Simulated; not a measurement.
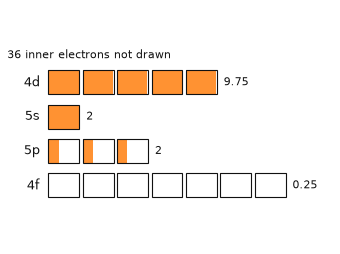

**Figure 1.** The outer shells as the input fills them: a box for each of the 2l + 1 orbitals, shaded by the share of the shell that is filled, with the electron count at the right.

# Atomic calculation for Sn

System: Sn, configuration [Kr] 4d9.75 5s2 5p2 4f0.25.
Method: Dirac Kohn-Sham, XLYP, spin-unpolarised, spherical densities, point nucleus (a radial solver).

### The input
```
Z 50
configuration [Kr] 4d9.75 5s2 5p2 4f0.25
relativity Dirac
functional xlyp
spin unpolarised
j_filling average
nucleus point
c 137.035999084
```

Energies in input and log are in hartree, lengths in bohr.

### Output
```
1s1/2   1   2.0000       -1065.94429826
2s1/2   1   2.0000        -160.98100508
2p1/2   1   2.0000        -150.38556334
2p3/2   1   4.0000        -141.90437957
3s1/2   1   2.0000         -31.15910945
3p1/2   1   2.0000         -26.85587620
3p3/2   1   4.0000         -25.30747053
3d3/2   1   4.0000         -17.70040297
3d5/2   1   6.0000         -17.38073014
4s1/2   1   2.0000          -5.03273091
4p1/2   1   2.0000          -3.60010523
4p3/2   1   4.0000          -3.31980356
4d3/2   1   3.9000          -1.07744744
4d5/2   1   5.8500          -1.03857887
5s1/2   1   2.0000          -0.45787714
5p1/2   1   0.6667          -0.20444742
5p3/2   1   1.3333          -0.18580585
4f5/2   1   0.1071          -0.00521575
4f7/2   1   0.1429          -0.00521574
Etot -6179.9325426528685
Ekin 6507.89451783836
Encl -14994.596112213982
Eh 2473.037237608177
Exc -166.26818588542363
err 0.0005047712454841918
it 146
```

### Outcome

```tsv
quantity	value
outcome	not converged
total energy	−6179.9325 hartree
kinetic energy	6507.8945 hartree
electron–nucleus energy	−14994.5961 hartree
Hartree energy	2473.0372 hartree
exchange–correlation energy	−166.268186 hartree
SCF iterations	146
hardware	1 CPU thread, shared host
wall time	1.9 s
```

### What went wrong

The run did not meet its convergence test in 146 iterations, so its last values are not results.
